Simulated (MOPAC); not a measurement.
Run report: CH₃BrF₂Sn, frequency calculation (part 2 of 2)

Continued. System: CH₃BrF₂Sn, SMILES [CH3][Sn]([F])([F])[Br]. Method: PM6-D3H4, closed shell, dispersion D3H4 (MOPAC 23.2.5). The geometry was optimised with PM6-D3H4.

Geometry of the input (Å):
```
C  -0.9627  -0.2603  0.6789
Sn 0.7339  0.1468  -0.4987
F  2.3189  0.3224  0.6592
F  1.1154  -1.3927  -1.6683
Br 0.6498  2.1183  -1.9077
H  -1.8483  -0.3977  0.0302
H  -0.7851  -1.1912  1.2548
H  -1.1419  0.5740  1.3831
```

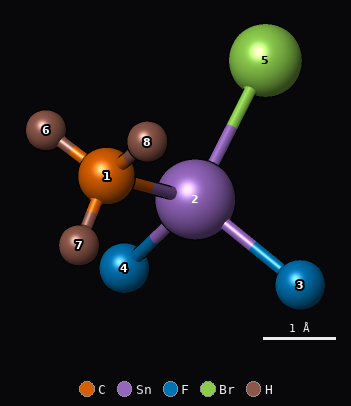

*The structure as given in the input (ball-and-stick view, seen at a tilt; atoms are numbered from 1 in the order of the input). Sticks mark near contacts.*

### The program's output, continued
```
           1    0.4047   -0.0000   -0.0003    0.0071   -0.3243   -0.0002   -0.1678   -0.0028
           2   -0.0068   -0.0194   -0.2986   -0.1983    0.0702   -0.2500   -0.1381   -0.1526
           3   -0.0099    0.0123    0.1901   -0.3121    0.1099    0.1589   -0.2173   -0.2399
           4   -0.3124   -0.0002   -0.0001   -0.0000   -0.0230    0.0000   -0.0117    0.0004
           5   -0.1213   -0.3393    0.0701    0.0437   -0.0004    0.0048    0.0024   -0.0010
           6   -0.1913    0.2155   -0.0448    0.0683   -0.0005   -0.0030    0.0040   -0.0014
           7    0.1968    0.2212    0.0094    0.0094    0.0003    0.0027    0.0016   -0.0000
           8    0.5403    0.6076   -0.0120   -0.0053   -0.0000   -0.0025   -0.0016   -0.0001
           9    0.0022    0.0027    0.0051   -0.0100   -0.0002    0.0008   -0.0006   -0.0005
          10    0.1966   -0.2207   -0.0098    0.0085    0.0000   -0.0026    0.0018    0.0003
          11   -0.2274    0.2560   -0.0096   -0.0073   -0.0006   -0.0018    0.0001   -0.0003
          12    0.4902   -0.5513    0.0087   -0.0090   -0.0002    0.0019   -0.0017   -0.0003
          13    0.0009    0.0001    0.0004   -0.0094    0.0023   -0.0001   -0.0009    0.0001
          14   -0.0026   -0.0017   -0.0043   -0.0004    0.0002    0.0002   -0.0004    0.0000
          15   -0.0039    0.0011    0.0030   -0.0002    0.0001   -0.0002   -0.0009   -0.0001
          16    0.0860   -0.0261   -0.6272   -0.3658    0.3892    0.1752    0.3337    0.1353
          17    0.0010    0.0045    0.1627    0.1032   -0.1520   -0.0965   -0.1014    0.3572
          18    0.0024   -0.0041   -0.0777    0.1283   -0.2862   -0.3660    0.5750   -0.0698
          19    0.1050   -0.0000   -0.0010    0.7113    0.5681    0.0004    0.0319   -0.2663
          20    0.0013    0.0049    0.1002    0.0925    0.1092    0.6340   -0.0020    0.3965
          21    0.0022   -0.0031   -0.0640    0.1458    0.1724   -0.4028   -0.0030    0.6240
          22    0.0860    0.0261    0.6284   -0.3638    0.3892   -0.1751    0.3341    0.1349
          23    0.0016    0.0056    0.1386    0.0734   -0.1947    0.2905    0.5632   -0.2153
          24    0.0020   -0.0023   -0.1145    0.1472   -0.2590    0.2428    0.1528    0.2938

   Root No.      17        18

                 7 A"     11 A'

                2680.0    2861.9

           1   -0.0001   -0.1225
           2   -0.2409   -0.0004
           3    0.1531   -0.0005
           4    0.0001   -0.0081
           5   -0.0014    0.0001
           6    0.0010   -0.0002
           7    0.0003    0.0005
           8   -0.0002    0.0011
           9    0.0002   -0.0006
          10   -0.0001    0.0009
          11   -0.0003    0.0001
          12    0.0000    0.0010
          13   -0.0002    0.0005
          14   -0.0001   -0.0008
          15   -0.0000    0.0000
          16    0.2388    0.1710
          17    0.6328    0.5501
          18    0.0004   -0.0263
          19   -0.0000    0.1586
          20   -0.0515   -0.2911
          21    0.0327   -0.4581
          22   -0.2382    0.1704
          23    0.2688   -0.2579
          24   -0.5731    0.4869

          DESCRIPTION OF VIBRATIONS

 VIBRATION          1    1A"         ATOM PAIR     ENERGY CONTRIBUTION    RADIAL
 FREQUENCY          -121.05         C 1 -- H 7         +33.8% (-99.9%)      0.0%
 TRANSITION DIPOLE   0.0093         C 1 -- H 8         +33.1% (-99.9%)      0.1%
 TRAVEL (Ang.)       0.0000         C 1 -- H 6         +33.1% (-99.9%)      0.0%
 REDUCED MASS        0.3313
 EFFECTIVE MASS      0.7655
 FORCE CONSTANT     -0.0029

 VIBRATION          2    1A'         ATOM PAIR     ENERGY CONTRIBUTION    RADIAL
 FREQUENCY            77.35         C 1 -- Sn2         +29.5% (751.2%)      4.7%
 TRANSITION DIPOLE   0.3055         C 1 -- H 8         +25.1% (692.7%)     20.7%
 TRAVEL (Ang.)       0.4047         C 1 -- H 6         +25.1% (692.7%)     22.6%
 REDUCED MASS        5.3239         C 1 -- H 7         +18.7% (598.6%)     99.1%
 EFFECTIVE MASS    443.2046
 FORCE CONSTANT      0.0188

 VIBRATION          3    2A"         ATOM PAIR     ENERGY CONTRIBUTION    RADIAL
 FREQUENCY            98.75         Sn2 -- Br5         +25.0% ( 98.4%)      0.0%
 TRANSITION DIPOLE   1.0309         Sn2 -- F 3         +24.4% ( 97.4%)      5.6%
 TRAVEL (Ang.)       0.2811         Sn2 -- F 4         +24.4% ( 97.4%)      5.6%
 REDUCED MASS        8.6439         C 1 -- Sn2         +23.1% ( 94.6%)      0.0%
 EFFECTIVE MASS     74.4677
 FORCE CONSTANT      0.0497

 VIBRATION          4    3A"         ATOM PAIR     ENERGY CONTRIBUTION    RADIAL
 FREQUENCY           138.37         C 1 -- Sn2         +29.6% (412.0%)      0.0%
 TRANSITION DIPOLE   0.5594         C 1 -- H 7         +25.3% (380.7%)      0.0%
 TRAVEL (Ang.)       0.3181         C 1 -- H 6         +21.4% (349.8%)     78.2%
 REDUCED MASS        4.8152         C 1 -- H 8         +21.4% (349.8%)     80.2%
 EFFECTIVE MASS    151.1049
 FORCE CONSTANT      0.0543

 VIBRATION          5    2A'         ATOM PAIR     ENERGY CONTRIBUTION    RADIAL
 FREQUENCY           144.33         C 1 -- Sn2         +28.2% (191.9%)      0.0%
 TRANSITION DIPOLE   1.3955         C 1 -- H 8         +22.6% (171.8%)     26.6%
 TRAVEL (Ang.)       0.2776         C 1 -- H 6         +22.6% (171.8%)     28.9%
 REDUCED MASS        6.0612         C 1 -- H 7         +19.4% (159.5%)     98.6%
 EFFECTIVE MASS     56.7530
 FORCE CONSTANT      0.0744

 VIBRATION          6    3A'         ATOM PAIR     ENERGY CONTRIBUTION    RADIAL
 FREQUENCY           149.84         C 1 -- Sn2         +22.9% (129.7%)     90.6%
 TRANSITION DIPOLE   2.0181         C 1 -- H 7         +18.3% (115.9%)     48.0%
 TRAVEL (Ang.)       0.2300         C 1 -- H 8         +16.5% (110.1%)     32.2%
 REDUCED MASS        8.5041         C 1 -- H 6         +16.5% (110.0%)     34.0%
 EFFECTIVE MASS     64.7203
 FORCE CONSTANT      0.1125

 VIBRATION          7    4A'         ATOM PAIR     ENERGY CONTRIBUTION    RADIAL
 FREQUENCY           240.08         Sn2 -- Br5         +45.8% (104.3%)    100.0%
 TRANSITION DIPOLE   4.4504         C 1 -- Sn2         +15.2% ( 60.0%)     10.7%
 TRAVEL (Ang.)       0.0793         Sn2 -- F 3         +12.7% ( 55.0%)      2.7%
 REDUCED MASS       44.6429         Sn2 -- F 4         +12.7% ( 55.0%)      2.7%
 EFFECTIVE MASS    101.3525
 FORCE CONSTANT      1.5160

 VIBRATION          8    5A'         ATOM PAIR     ENERGY CONTRIBUTION    RADIAL
 FREQUENCY           571.77         C 1 -- Sn2         +28.4% (109.5%)     98.4%
 TRANSITION DIPOLE   0.9706         C 1 -- H 7         +22.2% ( 96.7%)      9.2%
 TRAVEL (Ang.)       0.1491         C 1 -- H 8         +21.7% ( 95.6%)     12.1%
 REDUCED MASS        5.3079         C 1 -- H 6         +21.6% ( 95.6%)     12.1%
 EFFECTIVE MASS     18.8552
 FORCE CONSTANT      1.0224

 VIBRATION          9    6A'         ATOM PAIR     ENERGY CONTRIBUTION    RADIAL
 FREQUENCY           606.50         Sn2 -- F 3         +21.6% ( 63.0%)     85.9%
 TRANSITION DIPOLE   2.2819         Sn2 -- F 4         +21.6% ( 63.0%)     86.0%
 TRAVEL (Ang.)       0.1251         C 1 -- Sn2         +18.9% ( 59.0%)     91.8%
 REDUCED MASS        7.1085         C 1 -- H 6         +12.3% ( 47.5%)     10.2%
 EFFECTIVE MASS     26.7732         C 1 -- H 8         +12.2% ( 47.5%)     10.3%
 FORCE CONSTANT      1.5406         C 1 -- H 7         +12.0% ( 47.1%)     13.6%

 VIBRATION         10    4A"         ATOM PAIR     ENERGY CONTRIBUTION    RADIAL
 FREQUENCY           610.98         Sn2 -- F 4         +47.0% ( 72.1%)     94.1%
 TRANSITION DIPOLE   3.1255         Sn2 -- F 3         +47.0% ( 72.1%)     94.2%
 TRAVEL (Ang.)       0.1064         C 1 -- Sn2          +2.7% ( 17.3%)      0.0%
 REDUCED MASS        9.7446         Sn2 -- Br5          +2.7% ( 17.3%)      0.0%
 EFFECTIVE MASS     29.5650
 FORCE CONSTANT      2.1432

 VIBRATION         11    5A"         ATOM PAIR     ENERGY CONTRIBUTION    RADIAL
 FREQUENCY           836.35         C 1 -- H 8         +40.3% ( 86.2%)      8.1%
 TRANSITION DIPOLE   0.7274         C 1 -- H 6         +40.2% ( 86.1%)      7.7%
 TRAVEL (Ang.)       0.3790         C 1 -- H 7         +11.1% ( 45.3%)      0.0%
 REDUCED MASS        0.5612         C 1 -- Sn2          +8.2% ( 39.0%)      0.0%
 EFFECTIVE MASS      2.7986
 FORCE CONSTANT      0.2313

 VIBRATION         12    7A'         ATOM PAIR     ENERGY CONTRIBUTION    RADIAL
 FREQUENCY           837.53         C 1 -- H 7         +47.5% ( 94.5%)     10.3%
 TRANSITION DIPOLE   0.8405         C 1 -- H 6         +21.9% ( 64.2%)      4.7%
 TRAVEL (Ang.)       0.3756         C 1 -- H 8         +21.8% ( 64.1%)      4.0%
 REDUCED MASS        0.5708         C 1 -- Sn2          +8.7% ( 40.4%)      0.0%
 EFFECTIVE MASS      2.8843
 FORCE CONSTANT      0.2359

 VIBRATION         13    8A'         ATOM PAIR     ENERGY CONTRIBUTION    RADIAL
 FREQUENCY          1313.35         C 1 -- H 7         +37.2% ( 55.9%)      6.0%
 TRANSITION DIPOLE   1.0110         C 1 -- H 8         +28.8% ( 49.2%)      0.5%
 TRAVEL (Ang.)       0.3394         C 1 -- H 6         +28.8% ( 49.2%)      0.3%
 REDUCED MASS        0.4458         C 1 -- Sn2          +5.3% ( 21.1%)     84.1%
 EFFECTIVE MASS      1.8827
 FORCE CONSTANT      0.4530

 VIBRATION         14    6A"         ATOM PAIR     ENERGY CONTRIBUTION    RADIAL
 FREQUENCY          1326.00         C 1 -- H 7         +56.8% ( 66.7%)      0.0%
 TRANSITION DIPOLE   0.8109         C 1 -- H 8         +19.0% ( 38.5%)     16.7%
 TRAVEL (Ang.)       0.3274         C 1 -- H 6         +19.0% ( 38.5%)     15.0%
 REDUCED MASS        0.4743         C 1 -- Sn2          +5.3% ( 20.4%)      0.0%
 EFFECTIVE MASS      1.6964
 FORCE CONSTANT      0.4914

 VIBRATION         15    9A'         ATOM PAIR     ENERGY CONTRIBUTION    RADIAL
 FREQUENCY          1329.70         C 1 -- H 6         +45.0% ( 59.8%)      3.6%
 TRANSITION DIPOLE   0.8326         C 1 -- H 8         +45.0% ( 59.8%)      2.9%
 TRAVEL (Ang.)       0.3125         C 1 -- Sn2          +5.2% ( 20.2%)     26.2%
 REDUCED MASS        0.5193         C 1 -- H 7          +4.9% ( 19.8%)     29.5%
 EFFECTIVE MASS      1.7247
 FORCE CONSTANT      0.5409

 VIBRATION         16   10A'         ATOM PAIR     ENERGY CONTRIBUTION    RADIAL
 FREQUENCY          2673.92         C 1 -- H 7         +66.1% ( 84.5%)     99.4%
 TRANSITION DIPOLE   0.9272         C 1 -- H 8         +16.5% ( 42.3%)     86.3%
 TRAVEL (Ang.)       0.2227         C 1 -- H 6         +16.5% ( 42.3%)     87.8%
 REDUCED MASS        0.5087         C 1 -- Sn2          +0.9% (  9.7%)      0.0%
 EFFECTIVE MASS      1.4638
 FORCE CONSTANT      2.1429

 VIBRATION         17    7A"         ATOM PAIR     ENERGY CONTRIBUTION    RADIAL
 FREQUENCY          2679.97         C 1 -- H 6         +49.2% ( 72.9%)     97.6%
 TRANSITION DIPOLE   0.8995         C 1 -- H 8         +49.2% ( 72.9%)     98.2%
 TRAVEL (Ang.)       0.2240         C 1 -- Sn2          +0.9% (  9.7%)      0.0%
 REDUCED MASS        0.5015         C 1 -- H 7          +0.8% (  9.3%)      0.0%
 EFFECTIVE MASS      1.4678
 FORCE CONSTANT      2.1221

 VIBRATION         18   11A'         ATOM PAIR     ENERGY CONTRIBUTION    RADIAL
 FREQUENCY          2861.89         C 1 -- H 8         +33.8% ( 54.5%)     98.0%
 TRANSITION DIPOLE   0.8641         C 1 -- H 6         +33.8% ( 54.5%)     98.0%
 TRAVEL (Ang.)       0.2677         C 1 -- H 7         +32.3% ( 53.3%)     97.8%
 REDUCED MASS        0.3287         C 1 -- Sn2          +0.1% (  3.3%)    100.0%
 EFFECTIVE MASS      1.0899
 FORCE CONSTANT      1.5863

      SYMMETRY NUMBER FOR POINT-GROUP Cs  =  1

          SYSTEM IS A GROUND STATE

          MOLECULE IS NOT LINEAR

          THERE ARE 18 GENUINE VIBRATIONS IN THIS SYSTEM
          THIS THERMODYNAMICS CALCULATION IS LIMITED TO
          MOLECULES WHICH HAVE NO INTERNAL ROTATIONS

                    CALCULATED THERMODYNAMIC PROPERTIES
                                          *
   TEMP. (K)   PARTITION FUNCTION   H.O.F.    ENTHALPY  HEAT CAPACITY ENTROPY
                                   KCAL/MOL   CAL/MOLE    CAL/K/MOL  CAL/K/MOL

 298.00  VIB.     0.2742D+03                  3339.5809    18.0630    22.3627
         ROT.     0.5281D+06                   888.2803     2.9808    29.1663
         INT.     0.1448D+09                  4227.8612    21.0438    51.5289
         TRA.     0.3859D+28                  1480.4672     4.9680    42.4664
         TOT.                     -144.961    5708.3284    26.0119    93.9953

 200.00  VIB.     0.3760D+02                  1730.5067    14.6614    15.8602
         ROT.     0.2904D+06                   596.1613     2.9808    27.9776
         INT.     0.1092D+08                  2326.6680    17.6422    43.8378
         TRA.     0.2122D+28                   993.6021     4.9680    40.4853
         TOT.                     -147.349    3320.2702    22.6102    84.3231

 400.00  VIB.     0.1684D+04                  5331.9382    20.8861    28.0922
         ROT.     0.8213D+06                  1192.3226     2.9808    30.0437
         INT.     0.1383D+10                  6524.2607    23.8669    58.1359
         TRA.     0.6001D+28                  1987.2043     4.9680    43.9288
         TOT.                     -142.158    8511.4650    28.8349   102.0648

 600.00  VIB.     0.3531D+05                  9927.9297    24.7856    37.3565
         ROT.     0.1509D+07                  1788.4838     2.9808    31.2524
         INT.     0.5328D+11                 11716.4135    27.7664    68.6088
         TRA.     0.1102D+29                  2980.8064     4.9680    45.9432
         TOT.                     -135.972   14697.2199    32.7344   114.5520

   *: NOTE: HEATS OF FORMATION ARE RELATIVE TO THE
            ELEMENTS IN THEIR STANDARD STATE AT 298K
              (=  Standard Enthalpy of Formation).

            Hvib:  Zero-point energy is not included.
                   frequencies of less than zero cm-1 are not included.
            Hrot = (3/2)RT
            Htra = (3/2)RT + pV = (5/2)RT

            Heat capacity is Cp, not Cv

           FORCE CONSTANT IN CARTESIAN COORDINATES (Millidynes/A)

    ATOM   CHEMICAL       X               Y               Z
   NUMBER   SYMBOL  FORCE CONSTANT  FORCE CONSTANT  FORCE CONSTANT

      1       C        4.325685        5.884359        5.857609
      2      Sn        4.245615        4.443351        3.870719
      3       F        0.530181        3.157247        0.119170
      4       F        0.528124        0.662963        2.615511
      5      Br        0.420589        0.430429        0.956188
      6       H        0.994946        3.782051        0.601495
      7       H        0.974426        1.529386        2.888569
      8       H        0.992770        1.296476        3.089246

 *                    *
 * JOB ENDED NORMALLY *
 *                    *

 TOTAL JOB TIME:             0.12 SECONDS

 == MOPAC DONE ==
```

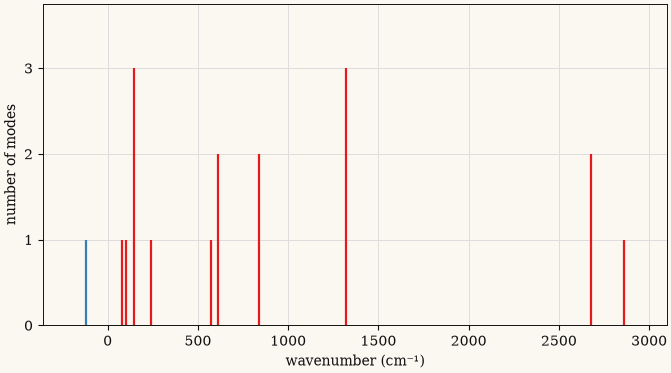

*Harmonic vibrational wavenumbers from the force constants; neighbouring modes closer than 14 cm⁻¹ are counted in one stick, and imaginary ones are drawn at negative wavenumbers.*

18 modes from 121i to 2862 cm⁻¹, 1 imaginary beyond 8i (121i cm⁻¹): a first-order saddle point, if the geometry is stationary.

### Summary

| quantity | value |
| --- | --- |
| outcome | converged |
| heat of formation | −144.96 kcal/mol |
| basis functions | 28 |
| zero-point energy | 0.037582 hartree |
| wavenumbers, lowest and highest | 121i and 2862 cm⁻¹ |
| peak memory | 0.094 GiB |

### Remarks

MOPAC's energies along a path are heats of formation.
